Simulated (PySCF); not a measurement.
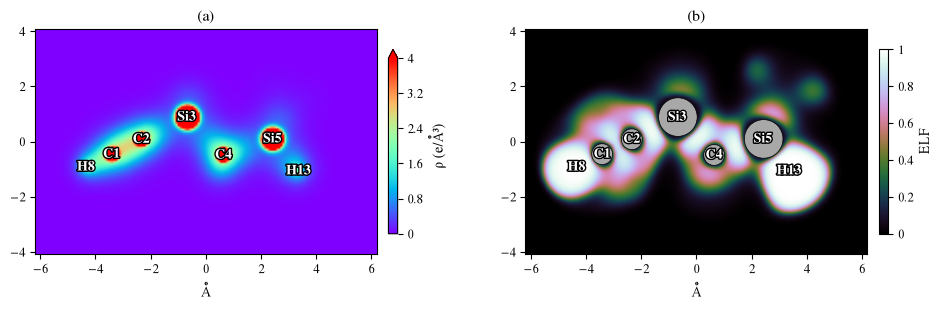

Figure. C4H12Si3. (a) electron density; (b) electron localisation function on the plane of atoms C2, Si3 and C4. Grey discs cover the atomic cores in the ELF map.

Geometry: GFN2-xTB.

Level of theory: B3LYP/def2-SVPD, SCF density, gas phase in PySCF 2.14.0.

The calculation's input:

```
{"job": {"kind": "uv", "xc": "B3LYP", "basis": "def2-SVPD", "nstates": 8, "ntriplets": 3}, "charge": 0, "multiplicity": 1}
C      4.352134     0.359477    -1.002320
C      3.336998     0.293798    -0.361225
Si     1.763783     0.166815     0.611335
C      0.580031    -0.980113    -0.335166
Si    -1.033369    -1.415750     0.564942
C     -1.989718     0.161701     1.018641
Si    -2.433179     1.305945    -0.427943
H      5.242299     0.421705    -1.561026
H      2.097995    -0.392162     1.928994
H      1.207747     1.520128     0.746236
H      0.337751    -0.520602    -1.293994
H      1.104015    -1.906781    -0.570765
H     -1.867900    -2.270706    -0.293765
H     -0.722889    -2.165366     1.794063
H     -2.909257    -0.132024     1.525337
H     -1.412855     0.728464     1.750216
H     -1.218435     1.841337    -1.048429
H     -3.201510     0.564994    -1.431933
H     -3.243446     2.428389     0.059115
```

Command:

```sh
OMP_NUM_THREADS=1 python probes_run.py task.json out
```

### What does the map show?

Atoms in the plane: C, Si and H.
C–C (1.20 Å): ρ is about 2.8 e/Å³ halfway; the ELF peaks at about 0.85 between the atoms: a short, multiple covalent bond.
C–Si (1.85 Å): ρ is about 0.93 e/Å³ halfway; the ELF peaks at about 0.95 between the atoms: a shared electron pair.
C–H (1.05 Å): ρ is about 2.1 e/Å³ halfway; the ELF climbs to about 1 towards the hydrogen, as it does in any bond to H (an ordinary covalent bond to hydrogen).
C–Si (1.90 Å): ρ at the midpoint is about 0.91 e/Å³; the ELF peaks at about 0.95 between the atoms; localised, covalent bonding.
Si–H (1.47 Å): ρ at the midpoint is about 0.79 e/Å³; the ELF climbs to about 1 towards the hydrogen.

Run time: the TDDFT B3LYP/def2-SVPD run behind this (19 atoms in its input) needed 76 s (wall time) on one thread of Arm Neoverse V1, with a peak memory of 1.1 GiB. The host was shared with other jobs, which can slow a run.
